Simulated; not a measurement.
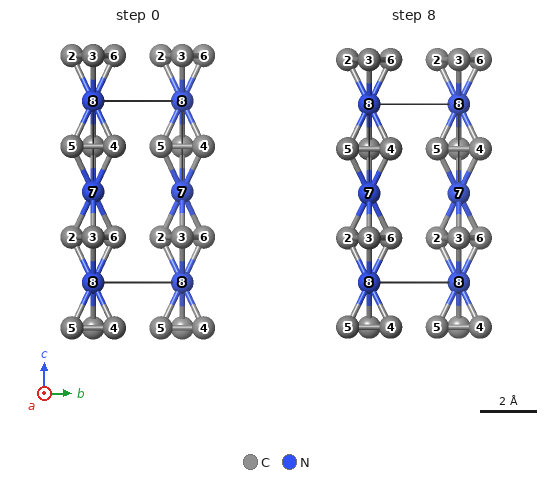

The structure of solid C3N (a generated structure, set up in P6_3/mcm) before (left) and after (right) a relaxation, at one scale.

A ball-and-stick model of the cell of the calculation, seen along the a axis.

Computed with DFT PBE, scalar-relativistic, plane waves, PAW.

The input:
```yaml
crystal:
  lattice:
    - [3.6884269762, 0.0, 0.0]
    - [-1.8442134881, 3.1942714614, 0.0]
    - [0.0, 0.0, 6.5059313879]
  atoms:
    - { symbol: C, position: [0.7619778535, 0.0, 0.75] }
    - { symbol: C, position: [0.7619778535, 0.7619778535, 0.25] }
    - { symbol: C, position: [0.2380221465, 0.0, 0.25] }
    - { symbol: C, position: [0.2380221465, 0.2380221465, 0.75] }
    - { symbol: C, position: [0.0, 0.7619778535, 0.75] }
    - { symbol: C, position: [0.0, 0.2380221465, 0.25] }
    - { symbol: "N", position: [0.0, 0.0, 0.5] }
    - { symbol: "N", position: [0.0, 0.0, 0.0] }
basis:
  ecutwfc: 420
kpoints:
  mp_grid: { grid: [12, 12, 6] }
hamiltonian:
  xc: pbe
scf:
  occupations: { method: gaussian, width: 0.1 }
output:
  forces: true
  stress: true
  eigenvalues: true
  write_density: true
  write_potential: true
  elf: true
  volumetric_format: npy
relax:
  adjacent_minimum: "off"
  f_tol: 0.01
  max_steps: 80
  cell: { stress_tol: 0.05 }
```

Run as
```bash
dft run input.yaml --threads 1 --pin off --max-ram 2560MiB --backend cpu --events-out ev --progress --plain --runs-dir out
```

Question: Describe what moved and what it gained.

Answer: The largest moves relative to the cell, 0.006 Å, are those of C1, C2, C3, C4, C5 and C6. C1 goes along −a. N stays in place. The volume changes by −0.6 %, with a = b 3.688 → 3.710 Å (+0.6 %), c 6.506 → 6.391 Å (−1.8 %). Among the contacts that change: C1–N7 1.848 → 1.828 Å, C1–C4 1.521 → 1.540 Å. The space group stays P6_3/mcm (No. 193). After 5 accepted moves (8 points after the start) the energy has fallen by 5.2 meV per atom. The largest force component goes from 0.26 to 0.001 eV/Å. Pressure: −0.50 GPa at the start and 0.00 GPa at the end. The line search rejected the trial step at point 2 of the run, counted from 0. At 2 points the geometry stayed and the basis and grid were re-selected for the new cell (energy shift of 0.1 meV per atom at most each time). Cost: 79 s on 1 thread of Arm Neoverse V1, with other jobs on the host, peak memory 0.4 GiB.
